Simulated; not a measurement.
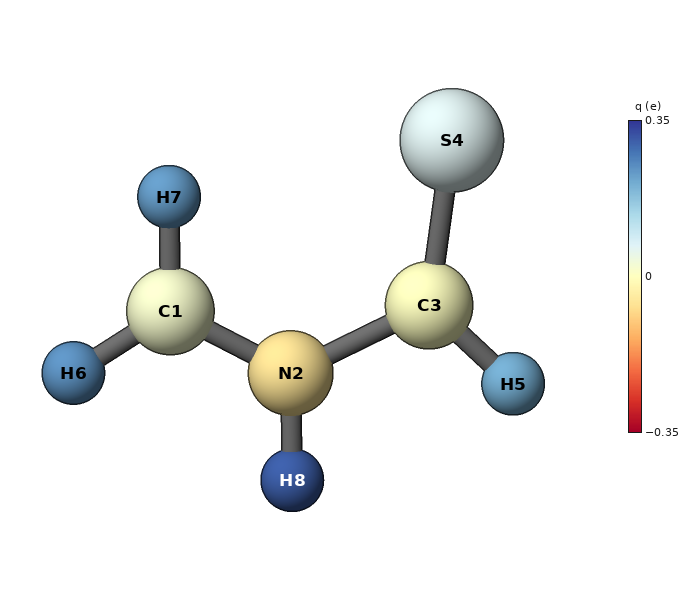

Atoms are coloured by their Mulliken charges. State: charge +1, singlet. Computed geometry: PBE0-D4/def2-TZVP optimisation. No frequency run is at hand to confirm it as a minimum. Method: RKS PBE0-D4/def2-TZVP.

Which atom carries the highest charge (most positive or least negative)?

Answer. H8 (0.30 e).

And the lowest?

Answer. N2 (−0.06 e).

List the Mulliken charges.

```tsv
atom	value (e)
C1	0.02
N2	−0.06
C3	0.00
S4	0.07
H5	0.21
H6	0.24
H7	0.23
H8	0.30
```

Mulliken values depend strongly on the basis set and can even reverse the polarity of a bond.

Run time: the PBE0-D4/def2-TZVP run behind this (8 atoms in its input) took 34 s on 2 threads of Arm Neoverse N1. The host was shared, and the program was a development build.
